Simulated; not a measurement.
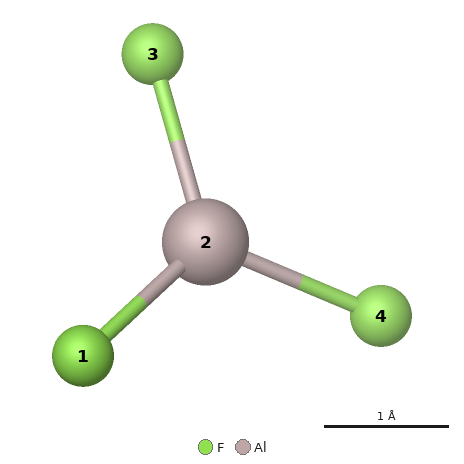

Orthographic view with a scale bar. The geometry was computed by an optimisation with PBE0-D4/def2-TZVP. No frequency run is at hand to confirm it as a minimum.

Write Cartesian coordinates in Å in the frame of the picture: x to the right, y up, z towards the viewer, origin at the mean of the atomic positions.

```xyz
4
AlF3
F   -0.99  -0.92   0.90
Al   0.00   0.00   0.00
F   -0.43   1.52  -0.38
F    1.42  -0.60  -0.52
```

The PBE0-D4/def2-TZVP relaxation behind this took 6.5 s of wall time on one NVIDIA H100 GPU, with 2 threads (processor not recorded). Shared GPU; development build.
